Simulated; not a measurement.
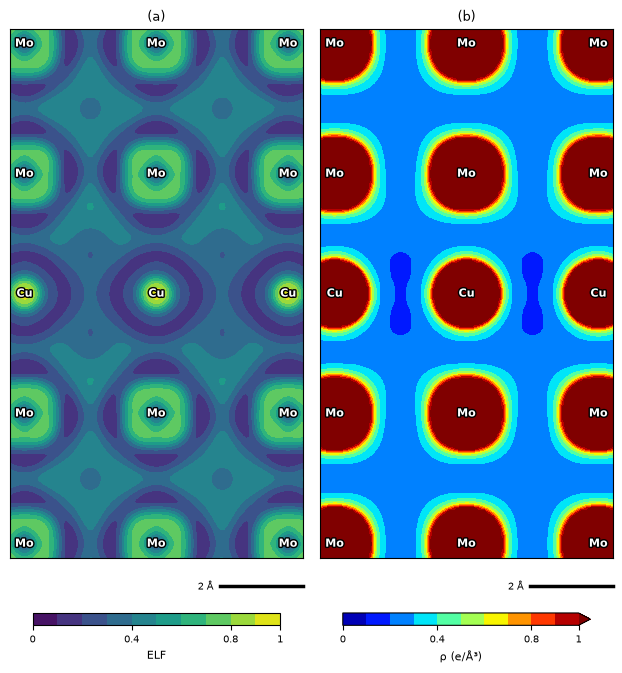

CuMo₇. (a) ELF; (b) valence electron density on the (010) plane of the conventional cell.

Space group P4/mmm; a generated structure, not necessarily the stable one; computed without spin polarisation.

Theory: DFT PBE, scalar-relativistic, plane waves, PAW.

In a PAW calculation such maps are meaningful between the atoms, not at the nuclei.

> Describe what can be read from this map.

- The section cuts through Cu and Mo sites.
- Cu–Mo (2.90 Å): ρ is about 0.26 e/Å³ halfway; the ELF is about 0.30 at the midpoint (no localised pair shows between them).
- Between the atoms the lowest density in this plane is 0.16 e/Å³.
- The features right at Cu and Mo lie inside the PAW spheres, where the map follows smoothed inner orbitals and isn't to be read closely.

Time and hardware: the PBE single point behind this (8 atoms in its input) took 2.5 min of wall time on one thread of Intel Xeon at 2.7 GHz, with a peak memory of 0.98 GiB. The host was shared, and the program was a development build.
